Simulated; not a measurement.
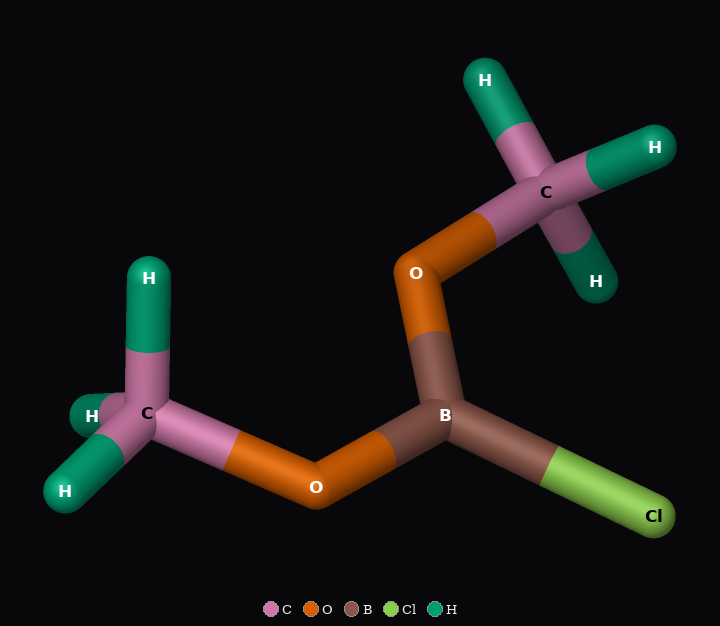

Starting geometry of the run.

Input file:

```yaml
crystal:
  periodic: [false, false, false]
  atoms:
    - {symbol: C, position_ang: [-0.240956, 1.847649, 0.881516]}
    - {symbol: O, position_ang: [-0.153698, 0.511677, 0.426220]}
    - {symbol: B, position_ang: [0.410556, 0.159312, -0.748635]}
    - {symbol: Cl, position_ang: [1.107120, 1.363998, -1.847679]}
    - {symbol: O, position_ang: [0.466084, -1.129537, -1.132491]}
    - {symbol: C, position_ang: [-0.072887, -2.142308, -0.300827]}
    - {symbol: H, position_ang: [0.751237, 2.291937, 0.985780]}
    - {symbol: H, position_ang: [-0.731523, 1.826331, 1.854142]}
    - {symbol: H, position_ang: [-0.828659, 2.458390, 0.192743]}
    - {symbol: H, position_ang: [0.092124, -3.094608, -0.803084]}
    - {symbol: H, position_ang: [0.421737, -2.154424, 0.673191]}
    - {symbol: H, position_ang: [-1.144236, -1.993616, -0.146873]}
basis:
  gaussian: {orbitals: def2-SVP}
hamiltonian: {xc: {name: r2SCAN}}
md: {timestep: 1 fs, n_steps: 30, ensemble: nvt_langevin, temperature: 700, initial_velocities: maxwell_boltzmann, friction: 0.01, seed: 936}
```

It was started with:

```sh
dft run in.yaml --threads 4 --pin off --events-out ev --progress --plain --max-ram 10444MiB
```

Output (its end):

```
mean field -19453.98424259 eV, -714.9207345312 hartree, gradient 1.8e-5 eV, S^2 0.000000; 1 other end points of the search recorded, 0 dependent functions left out
the calculation of the forces begins
reference -19453.98425292 eV, -714.9207349107 hartree; 28, 28 occupied and 90, 90 virtual orbitals, 1299 factors
md step    30: t =    30.00 fs  T =   418.3 K  F+E_penalty+E_count = -19453.98424259 eV  E_kin = 0.648795 eV  (30 SCF iters)
Total energy: -19453.98425292 eV, -714.9207349107 hartree
Atom 0 at    -0.398470     1.840718     0.706146 Å, force    -2.619739     1.709532    -1.626466 eV/Å
Atom 1 at    -0.151599     0.507680     0.485894 Å, force     0.759013    -2.189155    -1.316850 eV/Å
Atom 2 at     0.474425     0.117923    -0.687755 Å, force    -0.096216     0.054353    -0.128102 eV/Å
Atom 3 at     1.178506     1.399007    -1.785213 Å, force    -0.272117    -0.854006     0.493535 eV/Å
Atom 4 at     0.547749    -1.188944    -1.121429 Å, force     0.884672     2.280724     0.072622 eV/Å
Atom 5 at    -0.065207    -2.167999    -0.397116 Å, force    -1.976256    -1.815085     1.908066 eV/Å
Atom 6 at     0.529604     2.350436     0.943392 Å, force     0.403193     0.821326    -0.637247 eV/Å
Atom 7 at    -1.033999     2.027731     1.578938 Å, force    -0.213842    -0.623605     0.343931 eV/Å
Atom 8 at    -1.099457     2.233101    -0.223766 Å, force     2.177761    -0.163291     2.093737 eV/Å
Atom 9 at     0.220275    -3.199046    -0.686154 Å, force     0.111887     0.435772    -0.497818 eV/Å
Atom 10 at     0.081637    -2.166641     0.712599 Å, force     0.476090     0.508925    -0.394847 eV/Å
Atom 11 at    -1.179984    -2.083987    -0.459648 Å, force     0.365554    -0.165491    -0.310561 eV/Å
Dipole moment:    -0.264666    -0.050863     0.380506 e Å
```

Self-consistency was reached.

Time and hardware: the calculation behind this (12 atoms in its input) took 71 s of wall time on 4 threads of Arm Neoverse V2. The host was shared with other jobs. The program was a development build.
